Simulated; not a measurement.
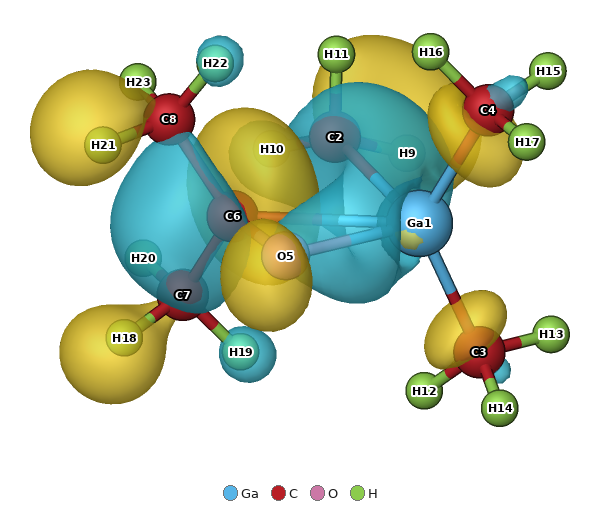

Figure 1: C6H15GaO. One frontier orbital at ±0.08 Å⁻³ᐟ² (yellow and cyan are the two phases), seen at a tilt.

A transition-state structure; geometry: PBE0-D4/def2-TZVP.

The calculation used RKS PBE0-D4/def2-TZVPP.

```yaml
atoms:
  - { symbol: Ga, position_ang: [-1.2493, -0.1115, -0.0130] }
  - { symbol: C, position_ang: [0.5817, -1.1594, -0.6285] }
  - { symbol: C, position_ang: [-2.0698, 0.7180, -1.5974] }
  - { symbol: C, position_ang: [-2.0247, -1.3378, 1.3128] }
  - { symbol: O, position_ang: [-0.1552, 1.1959, 0.9110] }
  - { symbol: C, position_ang: [0.9462, 0.6976, 0.4327] }
  - { symbol: C, position_ang: [1.5919, 1.4846, -0.6766] }
  - { symbol: C, position_ang: [1.8777, 0.0704, 1.4300] }
  - { symbol: H, position_ang: [-0.0712, -1.5387, -1.4302] }
  - { symbol: H, position_ang: [1.5232, -0.9511, -1.1302] }
  - { symbol: H, position_ang: [0.7286, -1.9554, 0.1013] }
  - { symbol: H, position_ang: [-1.3229, 1.1836, -2.2434] }
  - { symbol: H, position_ang: [-2.6115, -0.0261, -2.1873] }
  - { symbol: H, position_ang: [-2.7811, 1.4904, -1.2955] }
  - { symbol: H, position_ang: [-2.3417, -2.2713, 0.8412] }
  - { symbol: H, position_ang: [-1.2971, -1.5744, 2.0914] }
  - { symbol: H, position_ang: [-2.8979, -0.8868, 1.7899] }
  - { symbol: H, position_ang: [1.8879, 2.4454, -0.2409] }
  - { symbol: H, position_ang: [0.8794, 1.6907, -1.4745] }
  - { symbol: H, position_ang: [2.4782, 0.9990, -1.0847] }
  - { symbol: H, position_ang: [2.3069, 0.8934, 2.0137] }
  - { symbol: H, position_ang: [1.3290, -0.5737, 2.1161] }
  - { symbol: H, position_ang: [2.6918, -0.4830, 0.9624] }
```

Question: Which orbital is it: HOMO or LUMO?

Answer: The LUMO, at −0.69 eV. Its weight (Hirshfeld) is mainly on C6 (about 35 %), C2 (about 15 %), O5 (about 10 %) and Ga1 (about 10 %).

Cost: the PBE0-D4/def2-TZVPP run behind this (23 atoms in its input) took 3.9 s on one NVIDIA H100 GPU, with 4 threads of AMD EPYC 7R13. Launch command: `dft run in.yaml --threads 4 --pin off --events-out ev --progress --plain --max-ram 46080MiB --backend cuda --devices 0, --max-vram 37GiB`. The host and GPU were shared with other jobs. The program was a development build.
